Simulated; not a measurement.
# Hf₂CCl₂ MXene bilayer from above and from the side

Hf₂CCl₂ MXene bilayer; a = 3.378 Å in the plane. This is the relaxed structure, by PBE with D3(BJ) dispersion.

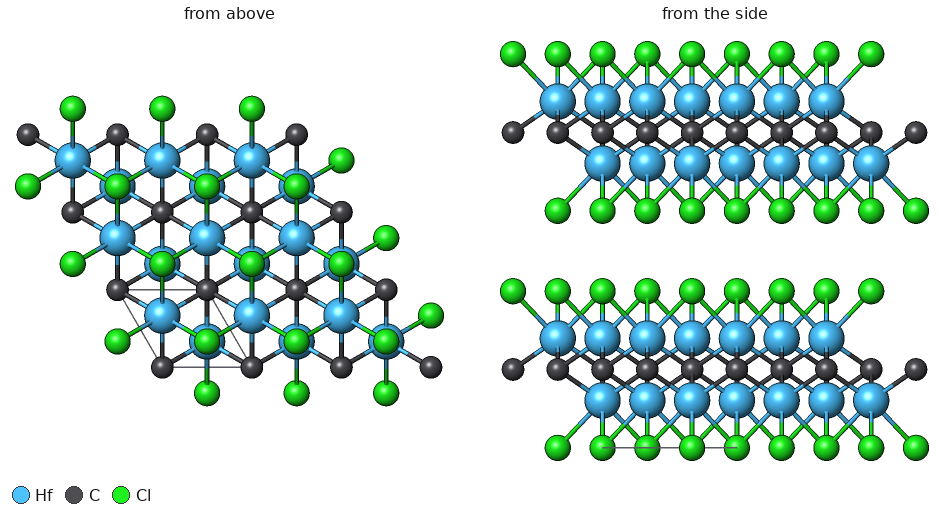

Two layers lie on one another. The gap between them, from the highest nuclei of one to the lowest of the next, measures 3.03 Å, and no bonds cross it. The closest atoms on its two sides are 3.61 Å apart. Around each Hf lie three C and three Cl, at the corners of a distorted octahedron, 2.27–2.65 Å away. Seen from above, the upper and lower neighbours of Hf show at different places, turned by about 60°, which tells the octahedron from a prism.

Cost of the run (cell relaxation, PBE-D3(BJ), Hf2CCl2, 10 atoms, k-mesh 12×12×1, cutoff 420 eV): 2.2 min of wall time on 4 threads of Arm Neoverse V2, shared host.
